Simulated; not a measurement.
## I on Mo(100): change of the work function

Aim: the work function of Mo(100) at several coverages of I (hollow site), and the dipole that each adsorbate carries.

Method: plane-wave DFT, PBE, built-in PAW, in the first sound run; inputs show where later runs differ.

## (1) The starting structure

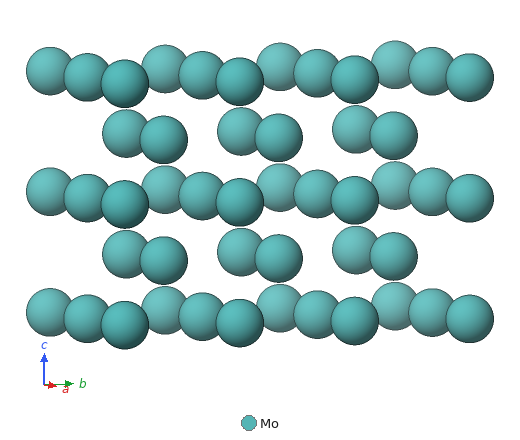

Start, viewed from the side, with the c axis up; molybdenum teal. 2×3×1 cells are drawn. Some periodic images of atoms are drawn too.

The cell holds 5 atoms: 5 Mo. Its edges and angles: a = 3.150 Å, b = 3.150 Å, c = 24.300 Å, α = 90.0°, β = 90.0°, γ = 90.0°. Vacuum lies along c.

## (2) The clean slab

The bare slab comes first, as the zero from which every change is counted. The two lowest layers are held at bulk places and the upper ones relax. The dipole correction removes the false field that a one-sided slab makes across the periodic vacuum, so each face gets a flat vacuum level of its own.

input.yaml reads:

```yaml
crystal:
  lattice:
    - [3.15, 0.0, 0.0]
    - [0.0, 3.15, 0.0]
    - [0.0, 0.0, 24.3]
  atoms:
    - { symbol: Mo, position: [0.0, 0.0, 0.3703703704] }
    - { symbol: Mo, position: [0.5, 0.5, 0.4351851852] }
    - { symbol: Mo, position: [0.0, 0.0, 0.5] }
    - { symbol: Mo, position: [0.5, 0.5, 0.5648148148] }
    - { symbol: Mo, position: [0.0, 0.0, 0.6296296296] }
kpoints:
  mp_grid: { grid: [10, 10, 1] }
hamiltonian:
  xc: pbe
scf:
  occupations: { method: fermi_dirac, width: 0.1 }
  convergence: { dr2_threshold: 1.0e-08 }
efield:
  axis: 3
  dipole_correction: true
  ramp_position: 0.97
  ramp_width: 0.06
relax:
  f_tol: 0.02
  max_steps: 60
  constraints: [{ sites: [0, 1] }]
output:
  write_potential: true
  write_density: true
  volumetric_format: npy
```

Command:

```
dft run input.yaml --threads 4 --pin off --max-ram 12288MiB --backend cpu --events-out ev --progress --plain --runs-dir out
```

Numbers of over 12 decimals in the logs are rounded to 6 here.

Output:

```text
Engine: dft, aarch64-unknown-linux-gnu
Pseudopotentials: kind: paw
Pseudopotential: Mo, paw, valence charge 14, recommended cutoff 420 eV (normal), Mo.paw
Functional definition: PBE
  parameter kappa = 0.804
  parameter beta = 0.066725
  exchange = pbe_x(kappa = kappa, mu = beta*pi^2/3)
  correlation = pbe_c(beta = beta)
Crystal: 5 atoms, lattice volume = 241.117 Å³
Basis set: ecut = 420 eV, 4761 PW (Γ), exchange–correlation on 48×48×360 points (8 copies of the dense FFT grid, shifted against one another)
Bands: 42, of which v1, the nominal top of the filled ones, is band 35 counted from 1 (34 counted from 0)
Symmetry: 8 space group operations
k-points: 21 of 100
Non-local potential: Mo, projectors of the file, l = 0: 3, l = 1: 2, l = 2: 2, l = 3: 1
PAW form: soft (Blöchl's): semilocal exchange-correlation on the pseudo side does not see the compensation charge
PAW one-centre angular grid: Mo, 590 points (default); XC on 64 Gauss nodes
Initial density: superposition of atomic densities (neutral atoms: chi_scale 0, normalization atom), corrected by the library's trained network
Initial wavefunctions: pseudopotential atomic-orbital guess
Functional: x = pbe(κ = 0.804, μ = 0.219515), c = pbe(β = 0.066725)
SCF iter   1: F=—  HF=-24775.896444 eV  |F-HF|=—  |Δ(HF+E_count)|=         —  Δρ=7.96e-3  dr2=5.79e-1  ethr=1.77e-3  p=0.000 e·Å  D=1.23e-14 V/Å  ΔV_dip=-0.00 eV  dr2_dipole=1.33e-8  V_vac-E_F(+/−)=4.02/4.02 eV  ⟨swp⟩=8.5  Hψ=4171  notcnv=0
efield: sawtooth ramp at fractional position 0.9700 (set: `efield.ramp_position`, or a place that a band, a saddle search or an elastic batch's reference lends), width 0.0600; the density the first Hamiltonian is built on has a dipole p = 0.000 e·Å; the dipole correction subtracts the counter field D = 1.23e-14 V/Å, which shifts the + side's vacuum level by -0.00 eV against the − side's; the planar-averaged density in the ramp window peaks in size at 8.8e-6 e/Å³
preconditioner: auto → LDOS  [metal: Δε(μ)=0.010 eV  Ē_g=3.489 eV  σ=0.100 eV  W_gap=0.03  n_scr=44 (ndim 8)  ℏωp=13.1 eV  f_vac=0.585  D(μ)=7.62/eV (n_scr^D=62)  β→1.0]
SCF iter   2: F=—  HF=-24775.865446 eV  |F-HF|=—  |Δ(HF+E_count)|=   3.10e-2  Δρ=3.98e-3  dr2=7.06e-2  ethr=8.27e-4  p=-0.000 e·Å  D=-1.97e-6 V/Å  ΔV_dip=0.00 eV  dr2_dipole=3.27e-8  V_vac-E_F(+/−)=3.96/3.96 eV  ⟨swp⟩=2.1  Hψ=1189  notcnv=0
SCF iter   3: F=—  HF=-24775.861371 eV  |F-HF|=—  |Δ(HF+E_count)|=   4.08e-3  Δρ=1.53e-3  dr2=1.08e-2  ethr=1.01e-4  p=-0.000 e·Å  D=-1.78e-6 V/Å  ΔV_dip=0.00 eV  dr2_dipole=7.63e-10  V_vac-E_F(+/−)=3.96/3.96 eV  ⟨swp⟩=2.0  Hψ=1276  notcnv=0
SCF iter   4: F=—  HF=-24775.860742 eV  |F-HF|=—  |Δ(HF+E_count)|=   6.29e-4  Δρ=3.16e-4  dr2=7.11e-4  ethr=1.54e-5  p=-0.000 e·Å  D=-9.45e-7 V/Å  ΔV_dip=0.00 eV  dr2_dipole=2.12e-12  V_vac-E_F(+/−)=3.97/3.97 eV  ⟨swp⟩=2.2  Hψ=1152  notcnv=0
SCF iter   5: F=—  HF=-24775.860755 eV  |F-HF|=—  |Δ(HF+E_count)|=   1.39e-5  Δρ=9.32e-5  dr2=3.12e-5  ethr=1.02e-6  p=-0.000 e·Å  D=-5.14e-7 V/Å  ΔV_dip=0.00 eV  dr2_dipole=4.66e-13  V_vac-E_F(+/−)=3.97/3.97 eV  ⟨swp⟩=2.2  Hψ=1159  notcnv=0
SCF iter   6: F=—  HF=-24775.860792 eV  |F-HF|=—  |Δ(HF+E_count)|=   3.63e-5  Δρ=3.51e-5  dr2=4.28e-6  ethr=4.45e-8  p=-0.000 e·Å  D=-1.99e-7 V/Å  ΔV_dip=0.00 eV  dr2_dipole=3.36e-14  V_vac-E_F(+/−)=3.97/3.97 eV  ⟨swp⟩=2.5  Hψ=1330  notcnv=0
SCF iter   7: F=—  HF=-24775.861109 eV  |F-HF|=—  |Δ(HF+E_count)|=   3.18e-4  Δρ=1.21e-5  dr2=1.27e-6  ethr=6.11e-9  p=-0.000 e·Å  D=-8.84e-8 V/Å  ΔV_dip=0.00 eV  dr2_dipole=1.07e-11  V_vac-E_F(+/−)=3.97/3.97 eV  ⟨swp⟩=2.4  Hψ=1474  notcnv=0
SCF iter   8: F=—  HF=-24775.861110 eV  |F-HF|=—  |Δ(HF+E_count)|=   5.38e-7  Δρ=3.87e-6  dr2=7.60e-8  ethr=1.81e-9  p=-0.000 e·Å  D=-4.54e-8 V/Å  ΔV_dip=0.00 eV  dr2_dipole=6.26e-13  V_vac-E_F(+/−)=3.97/3.97 eV  ⟨swp⟩=2.4  Hψ=1373  notcnv=0
SCF iter   9: F=—  HF=-24775.861110 eV  |F-HF|=—  |Δ(HF+E_count)|=   1.22e-7  Δρ=1.46e-6  dr2=1.25e-8  ethr=1.43e-11  p=-0.000 e·Å  D=-3.38e-8 V/Å  ΔV_dip=0.00 eV  dr2_dipole=1.81e-12  V_vac-E_F(+/−)=3.97/3.97 eV  ⟨swp⟩=11.0  Hψ=6632  notcnv=0
SCF iter  10: F=-24775.861110 eV  HF=-24775.861110 eV  |F-HF|=1.45e-9  |Δ(HF+E_count)|=   8.41e-9  Δρ=6.26e-7  dr2=2.95e-9  ethr=1.43e-11  p=-0.000 e·Å  D=-6.17e-9 V/Å  ΔV_dip=0.00 eV  dr2_dipole=1.40e-13  V_vac-E_F(+/−)=3.97/3.97 eV  ⟨swp⟩=9.7  Hψ=5885  notcnv=0
SCF 1 converged in 10 iterations: F = -24775.861110 eV  dr2 = 2.95e-9
  greatest PAW one-centre occupation: 0.998 electrons in one spin orbital (limit 2), on the Mo atom at site 0 (counted from 0), in its partial waves of l = 0
relax step   1: F+E_penalty+E_count = -24775.86111004 eV  Δ(F+E_penalty+E_count) = +0.000e0 eV  max|allowed force component| = 1.258e0 eV/Å  Δτ_max = 0.0000 Å  (10 SCF iters, accepted)
Initial density: handed on by an earlier stage of this run
Initial wavefunctions: those handed on with the density
iter 1 solved again at ethr=2.37e-3 eV; its pass at ethr=3.10e-3 eV (dr2=1.66e0 eV) is discarded
SCF iter   1: F=—  HF=-24775.979127 eV  |F-HF|=—  |Δ(HF+E_count)|=         —  Δρ=1.17e-2  dr2=2.03e0  ethr=2.37e-3  p=-0.000 e·Å  D=-4.16e-7 V/Å  ΔV_dip=0.00 eV  dr2_dipole=5.84e-1  V_vac-E_F(+/−)=4.00/4.00 eV  ⟨swp⟩=1.1  Hψ=3340  notcnv=0
efield: sawtooth ramp at fractional position 0.9700 (set: `efield.ramp_position`, or a place that a band, a saddle search or an elastic batch's reference lends), width 0.0600; the density the first Hamiltonian is built on has a dipole p = -0.000 e·Å; the dipole correction subtracts the counter field D = -4.16e-7 V/Å, which shifts the + side's vacuum level by +0.00 eV against the − side's; the planar-averaged density in the ramp window peaks in size at 1.8e-6 e/Å³
preconditioner: auto → LDOS  [metal: Δε(μ)=0.005 eV  Ē_g=3.639 eV  σ=0.100 eV  W_gap=0.01  n_scr=44 (ndim 8)  ℏωp=13.1 eV  f_vac=0.593  D(μ)=6.70/eV (n_scr^D=44)  β→1.0]
SCF iter   2: F=—  HF=-24775.937712 eV  |F-HF|=—  |Δ(HF+E_count)|=   4.14e-2  Δρ=5.66e-3  dr2=1.87e-1  ethr=2.37e-3  p=0.000 e·Å  D=1.73e-4 V/Å  ΔV_dip=-0.00 eV  dr2_dipole=6.37e-3  V_vac-E_F(+/−)=3.96/3.96 eV  ⟨swp⟩=2.5  Hψ=1354  notcnv=0
SCF iter   3: F=—  HF=-24775.931869 eV  |F-HF|=—  |Δ(HF+E_count)|=   5.84e-3  Δρ=4.14e-3  dr2=1.12e-1  ethr=2.67e-4  p=-0.000 e·Å  D=-6.70e-6 V/Å  ΔV_dip=0.00 eV  dr2_dipole=1.00e-3  V_vac-E_F(+/−)=3.97/3.97 eV  ⟨swp⟩=2.5  Hψ=1601  notcnv=0
SCF iter   4: F=—  HF=-24775.923095 eV  |F-HF|=—  |Δ(HF+E_count)|=   8.77e-3  Δρ=1.44e-3  dr2=1.58e-2  ethr=1.60e-4  p=0.000 e·Å  D=3.04e-4 V/Å  ΔV_dip=-0.01 eV  dr2_dipole=3.72e-4  V_vac-E_F(+/−)=3.96/3.97 eV  ⟨swp⟩=2.1  Hψ=1126  notcnv=0
[...]
SCF iter   7: F=—  HF=-24775.989979 eV  |F-HF|=—  |Δ(HF+E_count)|=   3.18e-4  Δρ=1.23e-5  dr2=1.13e-6  ethr=5.41e-9  p=0.005 e·Å  D=3.99e-3 V/Å  ΔV_dip=-0.10 eV  dr2_dipole=1.51e-7  V_vac-E_F(+/−)=3.89/3.99 eV  ⟨swp⟩=2.3  Hψ=1363  notcnv=0
SCF iter   8: F=—  HF=-24775.989979 eV  |F-HF|=—  |Δ(HF+E_count)|=   1.04e-7  Δρ=4.39e-6  dr2=1.67e-7  ethr=1.61e-9  p=0.005 e·Å  D=3.88e-3 V/Å  ΔV_dip=-0.09 eV  dr2_dipole=3.28e-9  V_vac-E_F(+/−)=3.90/3.99 eV  ⟨swp⟩=2.3  Hψ=1290  notcnv=0
SCF iter   9: F=—  HF=-24775.989979 eV  |F-HF|=—  |Δ(HF+E_count)|=   2.13e-8  Δρ=2.00e-6  dr2=3.00e-8  ethr=2.39e-10  p=0.005 e·Å  D=3.85e-3 V/Å  ΔV_dip=-0.09 eV  dr2_dipole=7.96e-10  V_vac-E_F(+/−)=3.90/3.99 eV  ⟨swp⟩=2.5  Hψ=1323  notcnv=0
SCF iter  10: F=-24775.989979 eV  HF=-24775.989979 eV  |F-HF|=1.08e-9  |Δ(HF+E_count)|=   1.72e-8  Δρ=6.73e-7  dr2=2.60e-9  ethr=1.43e-11  p=0.005 e·Å  D=3.84e-3 V/Å  ΔV_dip=-0.09 eV  dr2_dipole=6.32e-10  V_vac-E_F(+/−)=3.90/3.99 eV  ⟨swp⟩=10.0  Hψ=6312  notcnv=0
SCF 3 converged in 10 iterations: F = -24775.989979 eV  dr2 = 2.60e-9
relax step   3: F+E_penalty+E_count = -24775.98997880 eV  Δ(F+E_penalty+E_count) = -6.816e-2 eV  max|allowed force component| = 1.330e-1 eV/Å  Δτ_max = 0.0753 Å  (10 SCF iters, accepted)
[...]
relax step   4: F+E_penalty+E_count = -24775.99113233 eV  Δ(F+E_penalty+E_count) = -1.154e-3 eV  max|allowed force component| = 7.397e-2 eV/Å  Δτ_max = 0.0448 Å  (10 SCF iters, accepted)
SCF iter   1: F=—  HF=-24775.993318 eV  |F-HF|=—  |Δ(HF+E_count)|=         —  Δρ=1.89e-3  dr2=5.69e-2  ethr=8.38e-4  p=0.005 e·Å  D=3.92e-3 V/Å  ΔV_dip=-0.10 eV  dr2_dipole=1.53e-2  V_vac-E_F(+/−)=3.89/3.99 eV  ⟨swp⟩=2.0  Hψ=1318  notcnv=0
efield: sawtooth ramp at fractional position 0.9700 (set: `efield.ramp_position`, or a place that a band, a saddle search or an elastic batch's reference lends), width 0.0600; the density the first Hamiltonian is built on has a dipole p = 0.005 e·Å; the dipole correction subtracts the counter field D = 3.92e-3 V/Å, which shifts the + side's vacuum level by -0.10 eV against the − side's; the planar-averaged density in the ramp window peaks in size at 6.0e-7 e/Å³
preconditioner: auto → LDOS  [metal: Δε(μ)=0.021 eV  Ē_g=3.591 eV  σ=0.100 eV  W_gap=0.05  n_scr=44 (ndim 8)  ℏωp=13.1 eV  f_vac=0.591  D(μ)=7.33/eV (n_scr^D=54)  β→1.0]
SCF iter   2: F=—  HF=-24775.992260 eV  |F-HF|=—  |Δ(HF+E_count)|=   1.06e-3  Δρ=7.92e-4  dr2=5.94e-3  ethr=8.12e-5  p=0.006 e·Å  D=4.33e-3 V/Å  ΔV_dip=-0.11 eV  dr2_dipole=8.14e-4  V_vac-E_F(+/−)=3.88/3.99 eV  ⟨swp⟩=1.1  Hψ=1052  notcnv=0
SCF iter   3: F=—  HF=-24775.992177 eV  |F-HF|=—  |Δ(HF+E_count)|=   8.25e-5  Δρ=7.74e-4  dr2=3.70e-3  ethr=8.48e-6  p=0.006 e·Å  D=4.15e-3 V/Å  ΔV_dip=-0.10 eV  dr2_dipole=5.37e-5  V_vac-E_F(+/−)=3.89/3.99 eV  ⟨swp⟩=2.6  Hψ=1457  notcnv=0
SCF iter   4: F=—  HF=-24775.991882 eV  |F-HF|=—  |Δ(HF+E_count)|=   2.95e-4  Δρ=1.19e-4  dr2=7.40e-5  ethr=5.28e-6  p=0.006 e·Å  D=4.14e-3 V/Å  ΔV_dip=-0.10 eV  dr2_dipole=2.26e-8  V_vac-E_F(+/−)=3.89/3.99 eV  ⟨swp⟩=2.2  Hψ=1129  notcnv=0
SCF iter   5: F=—  HF=-24775.991881 eV  |F-HF|=—  |Δ(HF+E_count)|=   9.30e-7  Δρ=2.70e-5  dr2=3.87e-6  ethr=1.06e-7  p=0.005 e·Å  D=4.06e-3 V/Å  ΔV_dip=-0.10 eV  dr2_dipole=7.68e-10  V_vac-E_F(+/−)=3.89/3.99 eV  ⟨swp⟩=2.7  Hψ=1339  notcnv=0
SCF iter   6: F=—  HF=-24775.992197 eV  |F-HF|=—  |Δ(HF+E_count)|=   3.15e-4  Δρ=8.42e-6  dr2=3.97e-7  ethr=5.52e-9  p=0.005 e·Å  D=3.98e-3 V/Å  ΔV_dip=-0.10 eV  dr2_dipole=4.19e-8  V_vac-E_F(+/−)=3.89/3.99 eV  ⟨swp⟩=2.5  Hψ=1459  notcnv=0
SCF iter   7: F=—  HF=-24775.992197 eV  |F-HF|=—  |Δ(HF+E_count)|=   2.16e-7  Δρ=4.88e-6  dr2=1.79e-7  ethr=5.67e-10  p=0.005 e·Å  D=3.91e-3 V/Å  ΔV_dip=-0.10 eV  dr2_dipole=1.47e-8  V_vac-E_F(+/−)=3.89/3.99 eV  ⟨swp⟩=2.8  Hψ=1652  notcnv=0
SCF iter   8: F=—  HF=-24775.992197 eV  |F-HF|=—  |Δ(HF+E_count)|=   1.90e-8  Δρ=1.42e-6  dr2=1.20e-8  ethr=2.55e-10  p=0.005 e·Å  D=3.88e-3 V/Å  ΔV_dip=-0.09 eV  dr2_dipole=1.13e-11  V_vac-E_F(+/−)=3.90/3.99 eV  ⟨swp⟩=2.4  Hψ=1339  notcnv=0
SCF iter   9: F=-24775.992197 eV  HF=-24775.992197 eV  |F-HF|=4.69e-10  |Δ(HF+E_count)|=   9.20e-9  Δρ=5.60e-7  dr2=2.80e-9  ethr=1.43e-11  p=0.005 e·Å  D=3.86e-3 V/Å  ΔV_dip=-0.09 eV  dr2_dipole=4.75e-12  V_vac-E_F(+/−)=3.90/3.99 eV  ⟨swp⟩=9.6  Hψ=6205  notcnv=0
SCF 5 converged in 9 iterations: F = -24775.992197 eV  dr2 = 2.80e-9
relax step   5: F+E_penalty+E_count = -24775.99219688 eV  Δ(F+E_penalty+E_count) = -1.065e-3 eV  max|allowed force component| = 2.880e-3 eV/Å  Δτ_max = 0.0189 Å  (9 SCF iters, accepted)
NSCF: frozen V_eff on 21 k-points
the band table was solved once a step of the walk had ended and its energy, with any forces and stress, was formed, with the checks that follow a solve (4076 applications of the Hamiltonian). They found nothing against the state; the energy, forces and stress were not computed again (output.eigenvalues in the input reference)
WARN: The output density's exchange-correlation potential varies sharply where the density is thin. Do not read a vacuum level from v_tot or v_xc, or from such a field of the output density. On a cell that repeats whose density bears no net charge and no dipole along the vacuum's axis use v_es (v_loc + v_h of the components); under efield.dipole_correction with no amplitude use v_es + v_field, which holds any externa [...]
SCF converged after 9 iterations
Free energy (F): -24775.992197 eV
Harris-Foulkes:  -24775.992197 eV  (|F-HF|=4.69e-10)
Internal energy: -24775.766168 eV  (E = F + TS)
E sigma→0 (E₀):  -24775.879182 eV
Entropy (-TS):   -0.226029 eV (-45.206 meV/atom)
Fermi energy:    4.231401 eV
Dipole field:    D = 0.003862 V/Å  (p = 0.005145 e·Å, saw-weighted, corrected)
Work function:   Φ+ = 3.8960 eV   Φ− = 3.9899 eV
Levels:          The Fermi level and band energies are counted from a zero that moves with the ramp; work functions are not
--- Per-component energies (eV) ---
  E_band       = -1435.687095
  E_kinetic    = 2198.460837
  E_local      = -88403.848592  (includes V_loc(G=0)·N_el)
  E_nonlocal   = 718.411368
  E_hartree    = 42955.055691
  E_xc         = -912.031080
  E_vxc        = -1137.644111  (∫ρ·V_xc dr)
  E_paw        = -16007.338040  (= ΣΔE_a)
  E_vpaw       = -721.196468  (= ΣTr[D̂ρ^β])
  E_aug_tail   = 0.000214  (compensation charges beyond the density's cutoff)
  E_efield     = 0.000010  (sawtooth field / dipole correction)
  E_vefield    = 0.007419  (∫n·V_field dr)
  E_ewald      = 34675.523425
  E_smearing   = -0.226029  (= −TS)
  E_closure    = -0.000000  (closes the sum)
  Σ components = -24775.992197   (vs F -24775.992197, Δ=0.00e0)
--- Forces (eV/Å), atoms counted from 1 ---
  atom   1  Mo    -0.00000000     0.00000000     1.03581002
  atom   2  Mo    -0.00000000     0.00000000    -1.03138650
  atom   3  Mo     0.00000000     0.00000000    -0.00086024
  atom   4  Mo    -0.00000000     0.00000000    -0.00067823
  atom   5  Mo     0.00000000     0.00000000    -0.00288032
  max |Σ_I F_I| component: 4.73e-6 eV/Å
--- Band table (eV; the first three rows and the last of 21) ---
  k-point 0: bands = [... 31 lower, 3.4378, 3.4378, 3.9393, 4.0772, 4.1522, 4.1644, 4.1644, 4.2014, ... 3 higher]
  k-point 1: bands = [... 31 lower, 3.4407, 3.5693, 3.6894, 3.7174, 4.1919, 4.3343, 4.6194, 4.8258, ... 3 higher]
  k-point 2: bands = [... 31 lower, 3.1462, 3.4134, 3.4406, 3.5596, 4.5981, 4.7522, 4.8625, 4.9135, ... 3 higher]
  k-point 20: bands = [... 31 lower, 3.5901, 3.5901, 5.6610, 5.7593, 6.0472, 6.0472, 6.2075, 6.3636, ... 3 higher]
--- Relaxed structure (5 steps of the walk, 5 accepted, 0 SCFs on fresh bases) ---
  F+E_penalty+E_count = -24775.99219688 eV   max|allowed force component| = 2.880e-3 eV/Å
  atoms:
    - { symbol: Mo, position: [0.0, 0.0, 0.3703703704] }
    - { symbol: Mo, position: [0.5, 0.5, 0.4351851852] }
    - { symbol: Mo, position: [0, 0.0, 0.498811] }
    - { symbol: Mo, position: [0.5, 0.5, 0.566478] }
    - { symbol: Mo, position: [0, 0.0, 0.623523] }
```

It took 25 s on 4 threads of Arm Neoverse V2, shared host; peak memory 0.62 GiB.

Step by step:

| step | energy less that of the first step (eV) | largest force component (eV/Å) |
| --- | --- | --- |
| 1 | 0.0000 | 1.2580 |
| 2 | -0.0607 | 1.1238 |
| 3 | -0.1289 | 0.1330 |
| 4 | -0.1300 | 0.0740 |
| 5 | -0.1311 | 0.0029 |

The run keeps the 8 symmetry operations that it works with, so distortions that break them were not tested.

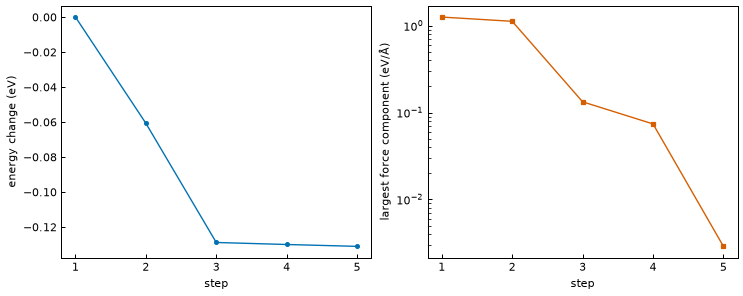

Energy and largest force along the relaxation.

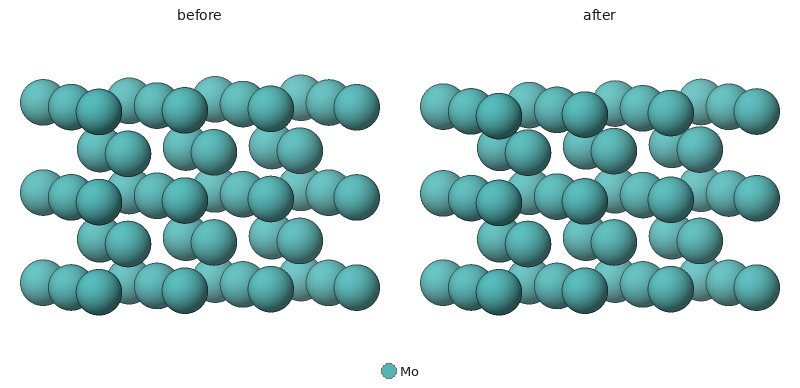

Before and after, at one scale.

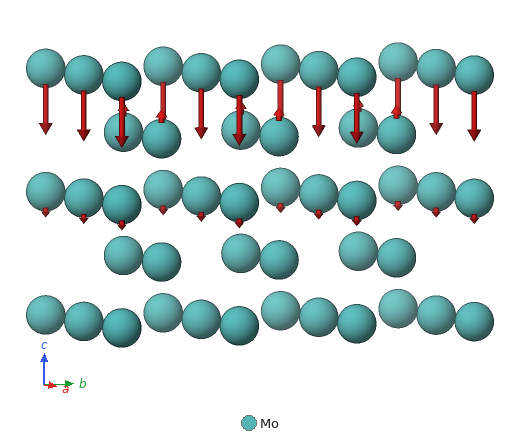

Displacements in the relaxation, exaggerated; the longest in the cell stands for 0.15 Å. 2×3×1 cells are drawn. Some periodic images of atoms are drawn too.

The atoms that moved most (Å):

| atom | dx | dy | dz | length |
| --- | --- | --- | --- | --- |
| Mo5 | 0.000 | 0.000 | -0.148 | 0.148 |
| Mo4 | 0.000 | 0.000 | 0.040 | 0.040 |
| Mo3 | 0.000 | 0.000 | -0.029 | 0.029 |

Final coordinates:

```cif
data_structure
_symmetry_space_group_name_H-M 'P 1'
_symmetry_Int_Tables_number 1
_cell_length_a 3.1500
_cell_length_b 3.1500
_cell_length_c 24.3000
_cell_angle_alpha 90.000
_cell_angle_beta 90.000
_cell_angle_gamma 90.000
_cell_volume 241.12
loop_
_atom_site_label
_atom_site_type_symbol
_atom_site_fract_x
_atom_site_fract_y
_atom_site_fract_z
_atom_site_occupancy
Mo1 Mo 0.00000 0.00000 0.37037 1
Mo2 Mo 0.50000 0.50000 0.43519 1
Mo3 Mo 0.00000 0.00000 0.49881 1
Mo4 Mo 0.50000 0.50000 0.56648 1
Mo5 Mo 0.00000 0.00000 0.62352 1
```

This step gave:

- energy at zero smearing: -24775.8792 eV
- work function, upper face: 3.896 eV
- work function, lower face: 3.990 eV
- dipole along the normal: 0.005145 e·Å
- step between the vacuum levels: -0.09384 eV

Running mean over 1.575 Å of the planar mean; the ramp of the sawtooth is left out. The electron's electrostatic potential energy less the Fermi level by z:

| z (Å) | electron's electrostatic potential energy less the Fermi level (eV) |
| --- | --- |
| 3 | 3.99 |
| 4 | 3.99 |
| 5 | 3.98 |
| 6 | 3.90 |
| 7 | 3.24 |
| 8 | -2.54 |
| 9 | -11.5 |
| 10 | -12.5 |
| 11 | -13.0 |
| 12 | -12.9 |
| 13 | -12.1 |
| 14 | -14.0 |
| 15 | -13.2 |
| 16 | -4.27 |
| 17 | 2.92 |
| 18 | 3.78 |
| 19 | 3.88 |
| 20 | 3.89 |
| 21 | 3.90 |

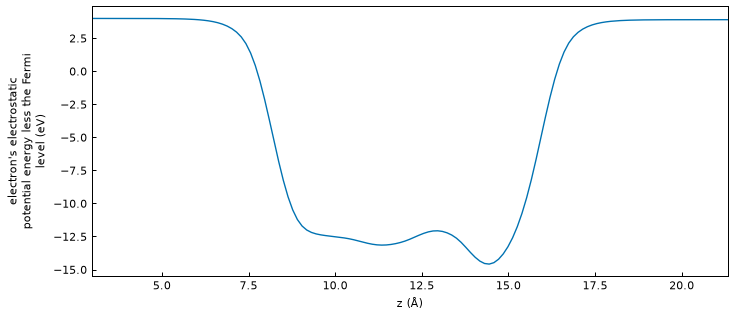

Electron's electrostatic potential energy less the Fermi level against z.

The relaxation took 5 steps and lowered the energy by 0.13 eV; the largest force on the free atoms ends at 0.0029 eV/Å.

The work function of the upper face is 3.90 eV.

(Part 1 of 5 ends here.)

[Logs are printed without paths, hosts, clocks, repeated set-up lines and the standing remarks that a program may print on its own settings, such as how far it seeks lower states.]

[Hosts, paths, dates, database ids (printed as entryN), source tags and the programs' standing remarks are cut or masked in the printed files.]

[Maps of the electrostatic potential energy from the program leave out the sawtooth potential of an applied field or a dipole correction, so their vacuum need not be flat; planar profiles and work functions include it.]
